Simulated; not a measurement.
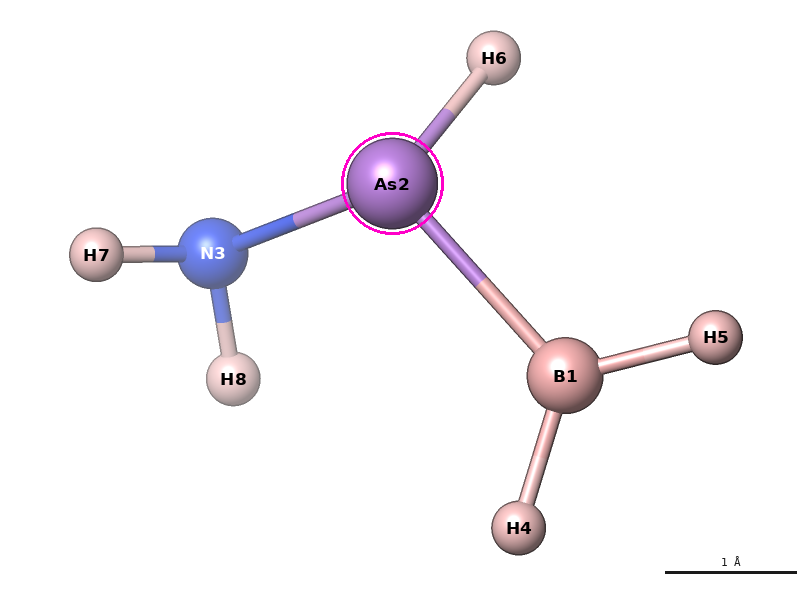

Orthographic view. Distant atoms are faded towards the background colour. Computed geometry: PBE-D4/def2-SVP optimisation. No frequency run is at hand to confirm it as a minimum.

> Name the neighbours of the circled atom.

The circled atom is As2; it is bonded to B1, N3, H6.

> Of As2 and N3, which is nearer the viewer?

As2; the bond to N3 points away from the viewer, so it looks shorter than its 1.88 Å.

> Which two atoms are farthest apart in space?

H5 and H7, 4.88 Å.

The run behind this (8 atoms in its input) needed 17 s of wall time on 2 threads of Arm Neoverse V2. The host was shared, so the time is rough. The program was a development build.
